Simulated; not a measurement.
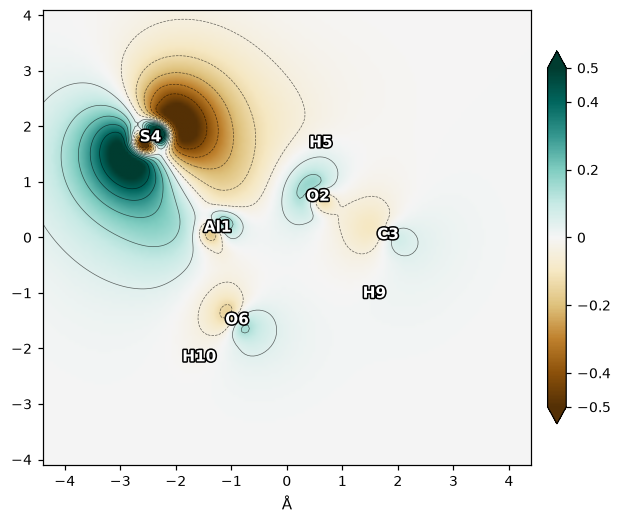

CH₅AlO₂S. The HOMO on the plane of atoms O2, Al1 and S4 (values in Å⁻³ᐟ²; the overall sign is arbitrary).

The product side of a reaction path; geometry: PBE0-D4/def2-TZVP.

Theory: RKS PBE0-D4/def2-TZVPP.

```xyz
10

Al   -1.3158   -0.2250    0.8227
O    -0.0383    0.7006   -0.2211
C     1.2245    0.3423   -0.8053
S    -2.8065    1.0461    1.3450
H    -0.2921    1.6277   -0.3210
O    -0.5024   -1.7179    0.7812
H     2.0212    0.9258   -0.3440
H     1.1910    0.5142   -1.8809
H     1.3585   -0.7152   -0.5936
H    -0.8400   -2.4984    1.2172
```

Where does this orbital lie, and at what energy?

Answer. It lies mainly on S4 (about 80 %); largely a lone pair of S4. Its energy is −5.87 eV.

Cost: the PBE0-D4/def2-TZVPP run behind this (10 atoms in its input) took 5.5 s of wall time on 4 threads of Intel Xeon at 2.5 GHz. The host was shared, so the time is rough. The program was a development build.
